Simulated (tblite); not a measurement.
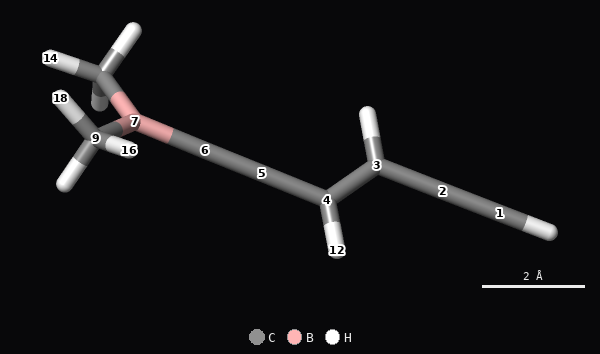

**Figure 1.** The input geometry (stick view, seen at a tilt; atoms are numbered from 1 in the order of the input).

**Run report: C$_{8}$H$_{9}$B, molecular dynamics**

System: C$_{8}$H$_{9}$B.
Method: GFN2-xTB Langevin dynamics, gas phase (tblite 0.8.0).

It belongs to a series of runs on one base structure; here: constitutional isomer.

The input:
```
{"job": {"kind": "md", "xc": "GFN2-xTB", "basis": "xTB", "temperature": 300, "steps": 2000, "every": 50}, "charge": 0, "multiplicity": 1}
C      5.299038    -0.509979     1.282350
C      4.185305    -0.387334     0.845913
C      2.886121    -0.239519     0.335994
C      1.796212    -0.715596     0.962764
C      0.497755    -0.540483     0.467310
C     -0.631257    -0.386700     0.044575
B     -2.025727    -0.184275    -0.477311
C     -2.269759    -0.238835    -2.038026
C     -3.213479     0.047031     0.538210
H      6.272302    -0.615715     1.658729
H      2.793908     0.298088    -0.599641
H      1.892059    -1.249818     1.900935
H     -1.919508    -1.181699    -2.456459
H     -3.310986    -0.111635    -2.323055
H     -1.692223     0.538564    -2.537746
H     -2.902118     0.489548     1.481893
H     -3.650842    -0.923387     0.779105
H     -4.015561     0.653302     0.122802
```

The first line tells a small driver script what to run in tblite; the rest is the geometry in Å.

Launch command:
```bash
OMP_NUM_THREADS=1 python <driver script> task.json out
```

Log:
```
t/fs     T/K      E/eV
    0.0   254.5   -619.98555
   25.0   210.0   -619.62295
   50.0   247.3   -619.66414
   75.0   211.1   -619.61519
  100.0   291.4   -619.65504
  125.0   357.6   -619.53865
  150.0   239.7   -619.44707
  175.0   233.8   -619.43596
  200.0   332.9   -619.48487
  225.0   249.5   -619.46245
  250.0   262.2   -619.54730
  275.0   230.2   -619.53282
  300.0   204.8   -619.53924
  325.0   195.4   -619.43505
  350.0   268.7   -619.52546
  375.0   213.6   -619.49204
  400.0   309.1   -619.41016
  425.0   405.1   -619.44042
  450.0   377.5   -619.33526
  475.0   378.1   -619.35253
  500.0   464.1   -619.36600
  525.0   340.8   -619.35819
  550.0   259.6   -619.28559
  575.0   329.2   -619.39537
  600.0   325.5   -619.45355
  625.0   264.8   -619.27712
  650.0   289.1   -619.26730
  675.0   275.2   -619.32442
  700.0   273.2   -619.17200
  725.0   304.8   -619.28185
  750.0   321.5   -619.32358
  775.0   327.3   -619.29839
  800.0   260.5   -619.30790
  825.0   319.9   -619.42361
  850.0   312.6   -619.42782
  875.0   266.6   -619.31044
  900.0   283.5   -619.34756
  925.0   350.4   -619.40965
  950.0   285.3   -619.47222
  975.0   268.3   -619.55585
 1000.0   261.4   -619.52556
```

Trajectory as extended XYZ (Å, eV, eV/Å), 12 of the 41 frames kept, from step=0 to step=40:
```
18
Properties=species:S:1:pos:R:3:forces:R:3 step=0 time_fs=0.0 energy=-619.98555 temperature=254.5
C     5.2990   -0.5100    1.2824    0.0012  -0.0003  -0.0016
C     4.1853   -0.3873    0.8459   -0.0032  -0.0017   0.0016
C     2.8861   -0.2395    0.3360   -0.0019   0.0012  -0.0026
C     1.7962   -0.7156    0.9628   -0.0055   0.0017   0.0019
C     0.4978   -0.5405    0.4673    0.0021  -0.0043   0.0013
C    -0.6313   -0.3867    0.0446   -0.0030   0.0007  -0.0018
B    -2.0257   -0.1843   -0.4773   -0.0007   0.0035   0.0045
C    -2.2698   -0.2388   -2.0380    0.0000   0.0010   0.0009
C    -3.2135    0.0470    0.5382   -0.0003   0.0001   0.0015
H     6.2723   -0.6157    1.6587    0.0019  -0.0026   0.0003
H     2.7939    0.2981   -0.5996   -0.0003   0.0066   0.0024
H     1.8921   -1.2498    1.9009   -0.0013   0.0002  -0.0016
H    -1.9195   -1.1817   -2.4565    0.0034  -0.0053  -0.0019
H    -3.3110   -0.1116   -2.3231   -0.0042  -0.0077   0.0000
H    -1.6922    0.5386   -2.5377    0.0020   0.0057  -0.0021
H    -2.9021    0.4895    1.4819    0.0064  -0.0018  -0.0015
H    -3.6508   -0.9234    0.7791   -0.0006   0.0039  -0.0017
H    -4.0156    0.6533    0.1228    0.0040  -0.0011   0.0004
18
Properties=species:S:1:pos:R:3:forces:R:3 step=4 time_fs=100.0 energy=-619.65504 temperature=291.4
C     4.8988   -0.7019    1.9878   -1.0256   0.0981  -1.4318
C     4.0674   -0.5512    1.1146    0.4571   0.4734   0.9218
C     2.8573   -0.2885    0.4394    0.8285  -0.2523  -0.0475
C     1.7691   -0.9360    0.8374   -0.7270  -0.4229   1.3082
C     0.5186   -0.7380    0.2515    0.6769  -0.0824   0.4957
C    -0.5520   -0.4268   -0.2076   -1.2608  -0.0398  -0.1765
B    -1.9720   -0.1946   -0.6523   -0.1740   0.6119  -0.4787
C    -2.2621   -0.3250   -2.2231    0.0521  -0.1170  -0.0635
C    -3.0313    0.4255    0.3734   -0.8056  -0.1185  -0.2731
H     5.7541   -0.9593    2.5058    0.5665  -0.1053   0.4513
H     2.7759    0.3600   -0.4048    0.4602   0.2507  -0.4168
H     1.8136   -1.4721    1.8076   -0.1901  -0.0509  -0.8500
H    -1.6179   -1.0188   -2.7540    0.2987  -0.2424   0.2227
H    -3.2672   -0.6086   -2.5351   -0.1054   0.3034   0.3192
H    -2.0193    0.6374   -2.6852   -0.2511   0.0515   0.1885
H    -2.6249    1.0891    1.1299    0.2727  -0.0170  -0.0635
H    -3.5444   -0.3639    0.9284    0.2957  -0.2379   0.0431
H    -3.8896    0.9537   -0.0854    0.6313  -0.1027  -0.1491
18
Properties=species:S:1:pos:R:3:forces:R:3 step=7 time_fs=175.0 energy=-619.43596 temperature=233.8
C     4.9582   -0.8501    2.2047   -0.0242  -0.5801   0.5176
C     3.9492   -0.8000    1.5381    0.4437   0.0776   0.4351
C     2.8671   -0.5461    0.6779   -0.8396  -1.1952   0.9835
C     1.6542   -1.1487    0.8211    1.0768  -0.0474   0.9657
C     0.5126   -0.9027    0.0635    0.3832   0.6166   0.2764
C    -0.4636   -0.3796   -0.4350   -0.8775  -0.2557  -0.1194
B    -1.9127   -0.1545   -0.8226    0.9259  -0.5979  -0.1546
C    -2.4376   -0.5490   -2.2353    0.5556  -1.5604  -1.1285
C    -2.9320    0.2879    0.2459    0.4779   0.7269   1.5818
H     5.7179   -1.1254    2.9204   -0.5820   0.4246  -0.7918
H     3.0701    0.1760   -0.0449    0.0768   0.8698  -1.3003
H     1.5188   -1.7666    1.7344    0.0145   0.0974  -0.8242
H    -2.4958   -1.6702   -2.4313    0.1160   1.1019   0.6588
H    -3.4258   -0.1944   -2.3957   -0.7919   0.3604  -0.2752
H    -1.8050   -0.2394   -3.0774   -0.0780   0.2503   0.3042
H    -2.5718    0.9143    1.0662    0.6305   0.4561  -0.3014
H    -3.3249   -0.4818    0.8677   -0.3606  -1.3487  -0.0531
H    -3.7671    0.7965   -0.1355   -1.1470   0.6039  -0.7746
18
Properties=species:S:1:pos:R:3:forces:R:3 step=11 time_fs=275.0 energy=-619.53282 temperature=230.2
C     5.0056   -1.0126    2.1467   -0.1853   0.2429   0.1990
C     3.9877   -0.6366    1.6161   -0.2779  -0.5138   0.1510
C     2.7459   -0.3358    0.9839    0.9894  -0.3904   0.6078
C     1.7372   -1.2290    0.8526    0.6732   0.5942   0.8035
C     0.5501   -0.8651    0.2313   -0.3573  -0.4465  -0.3694
C    -0.4488   -0.7011   -0.4465    0.1246  -0.0950   0.8027
B    -1.8674   -0.5731   -0.8730    0.2398   0.6097   0.4901
C    -2.2368   -0.5710   -2.3426   -1.4361   0.3302  -2.2041
C    -3.0319   -0.2955    0.1287    0.0577  -0.4088   0.9665
H     5.8650   -1.2135    2.7366   -0.2699   0.0488  -0.4095
H     2.7361    0.7071    0.6942   -0.4756  -0.1551  -0.4844
H     1.7542   -2.1911    1.3961    0.1498   0.4732  -0.6707
H    -3.2159   -1.0685   -2.5311    0.7623  -0.2481   0.0402
H    -2.5198    0.4364   -2.6900    0.2943   0.1382   0.4037
H    -1.4968   -0.8718   -3.0824   -0.0496  -0.4126   0.1792
H    -2.8167    0.2111    1.0644    0.3385   0.1529  -0.0299
H    -3.4671   -1.2299    0.4356    0.1100  -0.8840   0.2726
H    -3.8820    0.1612   -0.2995   -0.6880   0.9641  -0.7484
18
Properties=species:S:1:pos:R:3:forces:R:3 step=15 time_fs=375.0 energy=-619.49204 temperature=213.6
C     5.0931   -1.3157    2.2993    0.7265  -0.7031   0.4132
C     4.2989   -0.8177    1.5444   -0.7806   0.1413   0.0678
C     3.0698   -0.3892    0.9486    0.6757  -0.8008   0.7794
C     2.1781   -1.3487    0.6331   -0.6087   1.0018  -0.1871
C     0.8751   -1.0451    0.2059   -1.8994   0.1595  -0.3380
C    -0.3161   -0.8647   -0.0688    1.1327  -0.3038  -0.2683
B    -1.7380   -0.7240   -0.6350    1.0506  -0.0122   0.3946
C    -1.9872   -0.8550   -2.1777    0.2919   2.1662  -0.0445
C    -2.8760   -0.3782    0.3839   -0.9877   0.2057   0.2258
H     5.8177   -1.8583    2.8923   -0.5641   0.7759  -0.6668
H     2.8106    0.6568    1.0098    0.0877  -0.0109  -0.3526
H     2.3540   -2.4015    0.7020    0.4514  -0.3233   0.0019
H    -3.0320   -0.8487   -2.3960   -0.7074   0.3062  -0.2547
H    -1.4807    0.0056   -2.7189   -0.7707  -0.4405   0.7529
H    -1.5871   -1.6409   -2.7206    0.9197  -1.9258  -0.4506
H    -2.4910   -0.0915    1.3441    0.3114   0.0101   0.5392
H    -3.5733   -1.2006    0.5721    0.3127  -0.2530  -0.1379
H    -3.5740    0.4276    0.1255    0.3583   0.0069  -0.4742
18
Properties=species:S:1:pos:R:3:forces:R:3 step=18 time_fs=450.0 energy=-619.33526 temperature=377.5
C     5.4233   -1.4117    2.0640   -0.4866   0.3560   0.0715
C     4.2826   -1.2257    1.7189   -0.8814   0.5784  -0.1145
C     2.9703   -0.7397    1.3601    0.9300   0.1472  -0.3293
C     2.1719   -1.2953    0.4204   -0.1685  -0.0773  -0.2688
C     0.8990   -0.8401   -0.0141   -2.4267   0.3344   1.5812
C    -0.3290   -0.6089    0.0995    2.5827  -0.6584  -1.1579
B    -1.7739   -0.6775   -0.3669    0.9600   0.3361   0.7704
C    -2.0509   -1.2341   -1.7725    0.7248  -0.7229  -1.5912
C    -2.9204   -0.2149    0.5794   -0.6482  -1.3261   1.3853
H     6.3916   -1.4129    2.4676    0.0662  -0.3730  -0.1598
H     2.7918    0.2728    1.8034   -0.1762  -1.0594  -0.4046
H     2.3944   -2.2539   -0.0869    0.3203   0.5329   0.5038
H    -3.0250   -0.9965   -2.1274   -0.8417   0.3529  -0.3034
H    -1.3313   -0.9374   -2.5797   -0.4341  -0.1529   0.7943
H    -2.0319   -2.3354   -1.7856    0.1828   0.2381   0.2071
H    -2.6065   -0.2168    1.6501   -0.1843   0.3975  -0.7396
H    -3.8239   -0.8782    0.5757    0.6564   0.5133  -0.3014
H    -3.2530    0.7574    0.2829   -0.1755   0.5833   0.0569
18
Properties=species:S:1:pos:R:3:forces:R:3 step=22 time_fs=550.0 energy=-619.28559 temperature=259.6
C     5.3808   -1.3281    1.7926   -2.2878   0.1923   0.0779
C     4.1502   -1.2666    1.7982    1.4474   0.4590  -1.2287
C     2.7525   -1.0725    1.4643    0.6854  -0.9037   2.1710
C     2.1909   -0.7929    0.2793    1.4072  -0.4241   0.1383
C     0.7972   -0.7988    0.1845    1.4444   0.2026  -0.5611
C    -0.3637   -0.8338   -0.1291   -1.8409   0.0255   0.4066
B    -1.8617   -0.6329   -0.2378   -0.1551   1.7285   0.8815
C    -2.5320   -0.9917   -1.5613    1.3909  -1.1163  -1.3199
C    -2.6480    0.3518    0.7685    0.5618  -1.0044   0.6386
H     6.4431   -1.3684    1.8907   -0.6966  -0.0896   0.0934
H     2.0915   -1.2857    2.3447    0.4917   0.3213  -0.7410
H     2.9157   -0.6927   -0.5521   -1.0252   0.1771   0.1207
H    -3.3552   -0.4851   -2.0003   -0.6087   0.6370   0.1582
H    -1.6749   -0.9333   -2.2737   -0.8281  -0.3437  -0.1382
H    -2.8153   -2.0373   -1.4846   -0.0084  -0.3189  -0.2937
H    -2.7044   -0.1560    1.7620   -0.2296   0.5294  -0.6253
H    -3.6252    0.6781    0.4342   -0.1404  -0.3837   0.0414
H    -2.0847    1.2544    0.9229    0.3919   0.3117   0.1802
18
Properties=species:S:1:pos:R:3:forces:R:3 step=25 time_fs=625.0 energy=-619.27712 temperature=264.8
C     5.3803   -1.1399    1.7792   -0.4198  -0.5476   0.5132
C     4.1854   -1.3039    1.6517    1.8347   0.3607  -0.2807
C     2.8385   -1.3704    1.4168   -1.8482  -0.6021   0.8111
C     2.0877   -0.9851    0.3774    0.8730  -0.0168  -0.1767
C     0.6898   -0.9890    0.2952    3.3463  -0.1856   0.3622
C    -0.4256   -0.8926   -0.1039   -3.9558   0.9854  -0.3175
B    -1.8886   -0.4055   -0.1838    1.0315  -0.7934  -0.1069
C    -2.7743   -0.9598   -1.3539   -1.1366  -1.4776   0.6438
C    -2.4448    0.6040    0.9063    0.6090  -1.0009  -1.0138
H     6.3402   -1.2739    2.2028   -0.0874   0.3060  -0.3908
H     2.3152   -1.8405    2.2518   -0.0437   0.0943   0.1218
H     2.6619   -0.6160   -0.4639   -0.3783   0.2614  -0.3386
H    -3.8621   -1.1115   -0.9324    1.8973  -0.1728  -1.0114
H    -2.8863   -0.1969   -2.1015    0.0015   0.1179  -0.4995
H    -2.3321   -1.9208   -1.8344   -1.1280   1.6066   0.7405
H    -2.5849    0.0624    1.8160   -0.5122  -0.2892   0.5560
H    -3.3303    1.0616    0.5374   -0.7670   0.3779   0.1929
H    -1.7139    1.3308    1.1360    0.6837   0.9760   0.1944
18
Properties=species:S:1:pos:R:3:forces:R:3 step=29 time_fs=725.0 energy=-619.28185 temperature=304.8
C     5.2724   -1.1717    1.5750    1.3456  -0.2200   0.1313
C     4.1116   -1.4120    1.4264    0.7428   0.0423   0.2845
C     2.7608   -1.5480    1.3334   -1.4574   0.3138  -1.4980
C     2.1143   -0.9669    0.2797    1.8758  -0.8377   1.2427
C     0.7851   -0.9644    0.0576   -1.9220  -0.2109   0.0916
C    -0.4325   -0.9783    0.0349   -1.0047   0.6183   0.2128
B    -1.8971   -0.5097    0.0657    1.8159   0.8206   0.9405
C    -2.8976   -1.0704   -0.9488    0.8055   0.6459  -1.7646
C    -2.2212    0.7677    1.0407    0.0010  -1.6686  -0.1677
H     6.3152   -1.2513    1.6702    0.0236   0.2956  -0.0219
H     2.3276   -2.2399    2.0022   -0.7386  -0.3134   0.6642
H     2.7514   -0.4576   -0.3915    0.3875   0.7269  -0.7404
H    -3.0120   -2.1548   -1.0427   -0.0955   0.5340  -0.0615
H    -3.7993   -0.5091   -0.9194   -1.1621  -0.2498   0.1323
H    -2.4162   -0.6543   -1.9149   -0.5457  -0.9847   0.9271
H    -2.7347    0.2835    1.8840    0.2166   0.3233   0.0429
H    -2.8975    1.4731    0.6399   -0.9850   0.4421  -0.6901
H    -1.4146    1.3779    1.3955    0.6968  -0.2778   0.2741
18
Properties=species:S:1:pos:R:3:forces:R:3 step=33 time_fs=825.0 energy=-619.42361 temperature=319.9
C     5.3706   -1.5120    1.5896    0.1825  -0.0475   0.0250
C     4.2265   -1.4300    1.2847   -2.6006  -0.2437  -1.2666
C     2.8521   -1.4387    0.9145   -0.5671   0.0821  -0.5976
C     2.2486   -0.9630   -0.2340   -0.0886  -0.1397   2.7872
C     0.8402   -0.7371   -0.1669    1.1331  -0.5786  -0.4994
C    -0.3482   -0.5586   -0.0153   -1.1803  -0.2350  -0.1750
B    -1.8742   -0.4344    0.1744    1.6093   1.0487   0.2808
C    -2.9235   -1.3680   -0.4204   -0.4669  -1.4432  -0.2544
C    -2.3002    0.7341    1.1402    0.5890  -0.1561   1.5064
H     6.3220   -1.7239    1.8585    1.6377  -0.0493   0.4953
H     2.2073   -1.9589    1.6439    0.2975   0.5554  -0.1798
H     2.8544   -0.5614   -1.0012    0.1708   0.4182  -0.7081
H    -3.4525   -1.8557    0.4035    0.1097  -0.1254   0.1012
H    -3.7236   -0.8084   -0.8874    0.0181   0.0353  -0.4907
H    -2.5475   -2.1900   -1.0659   -0.3512   0.6867   0.1711
H    -3.2802    0.6950    1.5894   -0.5358  -0.3598  -0.1857
H    -2.2257    1.7458    0.7730    0.4181   0.1464  -0.2858
H    -1.6113    0.6432    2.0267   -0.3754   0.4056  -0.7239
18
Properties=species:S:1:pos:R:3:forces:R:3 step=36 time_fs=900.0 energy=-619.34756 temperature=283.5
C     5.3414   -1.6249    1.2022    1.8860   0.1501   0.4369
C     4.1696   -1.4543    1.3209   -2.7853   0.2269  -0.2093
C     2.7388   -1.2821    1.1704    2.6636  -0.3280   0.1544
C     2.2397   -0.8022    0.0358   -0.4176  -0.4957  -0.5418
C     0.8490   -0.6957    0.0022    1.2967   0.2073  -0.6383
C    -0.3352   -0.5780   -0.1437   -1.5135  -0.2705  -0.0441
B    -1.7887   -0.5219    0.1850   -0.8955  -0.4052  -0.0223
C    -2.8338   -1.6869   -0.0719    1.3387  -0.0297  -1.2514
C    -2.1806    0.7819    0.9361    1.0504   1.8507  -0.9395
H     6.3829   -1.5738    1.4011   -0.3251  -0.2565  -0.2975
H     2.1309   -1.5505    2.0015   -0.2850   0.0728   0.4613
H     2.7902   -0.7012   -0.9027   -0.0426   0.2955   0.5282
H    -3.1481   -2.0691    0.8507   -0.1983  -0.7741   1.3968
H    -3.7457   -1.3487   -0.5132   -0.4331   0.3446  -0.5908
H    -2.4054   -2.5051   -0.6887   -0.4265   0.4197   0.4002
H    -2.9927    0.8543    1.6505    0.4686  -0.3224   0.3313
H    -2.4828    1.5260    0.1625   -0.0396  -0.4661   0.0730
H    -1.1826    1.2330    1.2165   -1.3422  -0.2193   0.7528
18
Properties=species:S:1:pos:R:3:forces:R:3 step=40 time_fs=1000.0 energy=-619.52556 temperature=261.4
C     5.6183   -1.7025    1.1601    0.8783   0.1301   0.6102
C     4.4653   -1.4231    0.9789   -0.5492   0.1404  -0.1452
C     3.0773   -1.3332    0.8858   -1.5656   0.1341  -0.8807
C     2.2626   -0.6081    0.0672    1.2817   0.6503  -0.3420
C     0.8715   -0.5383    0.0640   -1.6720  -0.6006   1.1177
C    -0.3500   -0.5438    0.2559    1.8261  -0.5046  -0.6179
B    -1.8395   -0.6524    0.2150   -0.3888   0.3808  -0.2569
C    -2.5872   -2.0456   -0.0105   -1.0258  -0.6250   0.0973
C    -2.6229    0.7591    0.3863    0.2325  -1.6515   0.2363
H     6.6057   -1.7744    1.5448   -0.3067  -0.0565  -0.4932
H     2.5366   -2.0182    1.5165    0.0456  -0.2188   0.5217
H     2.6801    0.0830   -0.6733    0.2588  -0.1719   0.1827
H    -2.1323   -2.9487    0.4200    0.3413   0.5014   0.0075
H    -3.6212   -2.0589    0.4060    0.5807   0.3474  -0.1486
H    -2.7554   -2.3350   -1.0650    0.3472   0.5340   0.2739
H    -3.0203    0.6978    1.4096   -0.3378   0.3012  -0.4647
H    -3.3966    0.8597   -0.3727   -0.0986   0.1802   0.4286
H    -1.9359    1.5780    0.3543    0.1521   0.5290  -0.1268
```

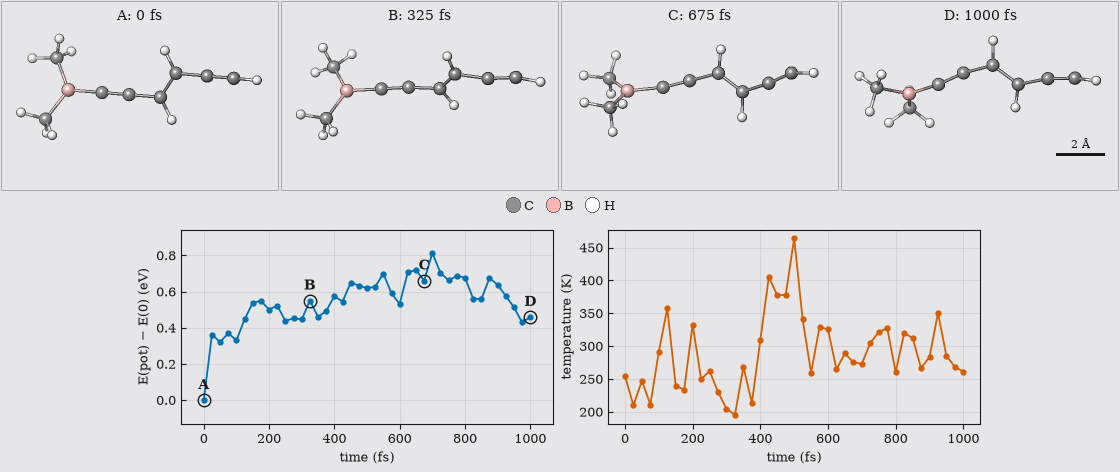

**Figure 2.** Frames of the molecular dynamics (ball-and-stick, seen at a tilt) above the curves, on which the letters mark them. The trajectory kept here has 41 frames over 1000 fs. The temperature starts at 254 K, ranges from 195 to 464 K and averages 304 K over the second half. The potential energy ends 0.460 eV above its first value. After an unweighted best fit of the last frame on the first, the root-mean-square displacement is 1.12 Å, and H12 has moved furthest (2.29 Å).

Summary:

| quantity | value |
| --- | --- |
| outcome | finished |
| mean temperature over the second half | 304 K |
| trajectory | 41 frames kept, 1000 fs |
| hardware | 1 CPU thread, shared host |
| wall time | 27 s |
| peak memory | 0.18 GiB |

Hardware used: one thread of AMD EPYC. The machine was shared with other jobs.
